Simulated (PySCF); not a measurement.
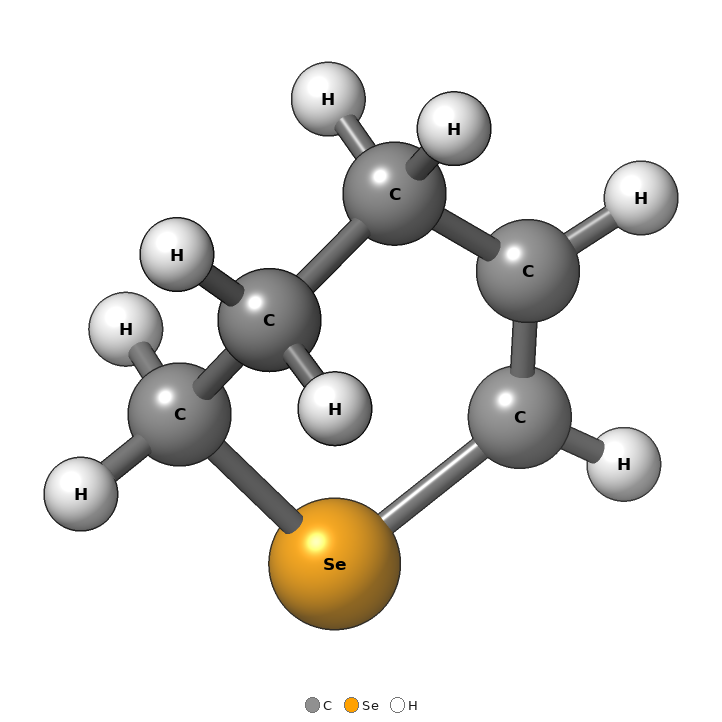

The computed structure is the end point of a GFN2-xTB optimisation. No frequency run is at hand to confirm it as a minimum. Method: PBE0/def2-SVPD, gas phase (PySCF 2.14.0). Excitations: vertical, linear response.

Q: Give the dipole moment at this level.

A: 1.79 D.

Q: Give the brightest of the 8 lowest singlets at this level.

A: 5.17 eV.

Q: Give the HOMO–LUMO gap at this level.

A: 5.85 eV.

Q: Give the HOMO energy (Kohn–Sham orbital) at this level.

A: −5.80 eV.

The geometry is semi-empirical. Around Se such bond lengths and angles can be off by a tenth of an ångström or more and by several degrees, and values that hang on the shape move with them.

Run time: the TDDFT PBE0/def2-SVPD run behind this (14 atoms in its input) needed 34 s of wall time on one thread (processor not recorded).
